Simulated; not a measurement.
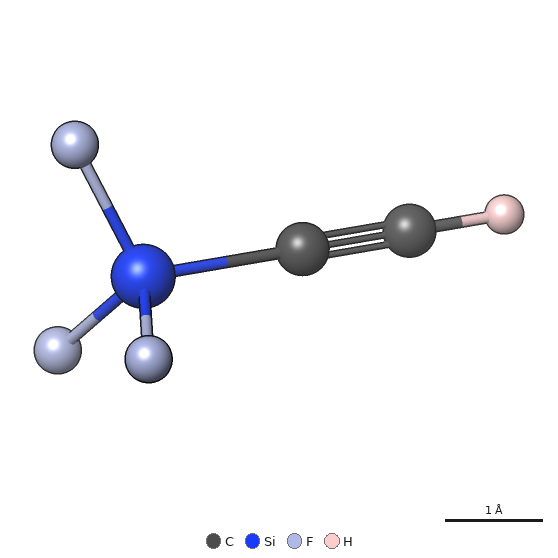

The picture shows the input geometry.

Input file:

```yaml
crystal:
  periodic: [false, false, false]
  atoms:
    - {symbol: C, position_ang: [0.733579, -1.707791, 0.681779]}
    - {symbol: C, position_ang: [0.290807, -0.670709, 0.261239]}
    - {symbol: Si, position_ang: [-0.368613, 0.874299, -0.364877]}
    - {symbol: F, position_ang: [-1.736486, 0.639582, -1.098577]}
    - {symbol: F, position_ang: [0.626551, 1.531819, -1.385565]}
    - {symbol: F, position_ang: [-0.610636, 1.891813, 0.805840]}
    - {symbol: H, position_ang: [1.125996, -2.627013, 1.054463]}
basis:
  gaussian: {orbitals: "6-31G*"}
hamiltonian: {xc: {name: PBE}}
md: {timestep: 1 fs, n_steps: 20, ensemble: nvt_langevin, temperature: 1500, initial_velocities: maxwell_boltzmann, friction: 0.01, seed: 771}
```

Command:

```sh
dft run in.yaml --threads 4 --pin off --events-out ev --progress --plain --max-ram 10444MiB
```

Result (its end):

```
mean field -18106.35665693 eV, -665.3963342130 hartree, gradient 2.5e-5 eV, S^2 0.000000; 1 other end points of the search recorded, 0 dependent functions left out
the calculation of the forces begins
reference -18106.35669155 eV, -665.3963354849 hartree; 27, 27 occupied and 69, 69 virtual orbitals, 948 factors
md step    20: t =    20.00 fs  T =   662.1 K  F+E_penalty+E_count = -18106.35665693 eV  E_kin = 0.599070 eV  (28 SCF iters)
Total energy: -18106.35669155 eV, -665.3963354849 hartree
Atom 0 at     0.741635    -1.599197     0.747167 Å, force     1.293105    -3.366053     1.620459 eV/Å
Atom 1 at     0.305268    -0.682389     0.120031 Å, force    -1.334701     3.334288    -1.607904 eV/Å
Atom 2 at    -0.355177     0.924075    -0.446911 Å, force    -0.687329    -0.012469     1.379882 eV/Å
Atom 3 at    -1.812070     0.614476    -1.147322 Å, force     1.364505     0.710759     0.504765 eV/Å
Atom 4 at     0.704698     1.586736    -1.480782 Å, force    -0.850709    -0.047526     0.551209 eV/Å
Atom 5 at    -0.575830     1.870030     0.935661 Å, force     0.292482    -1.149950    -2.379559 eV/Å
Atom 6 at     1.080142    -2.545109     1.170264 Å, force    -0.077354     0.530951    -0.068854 eV/Å
Dipole moment:     0.173612    -0.347243     0.108741 e Å
```

Self-consistency was reached.

The calculation behind this (7 atoms in its input) took 18 s of wall time on 4 threads of Arm Neoverse V1. The host was shared, so the time is rough. The program was a development build.
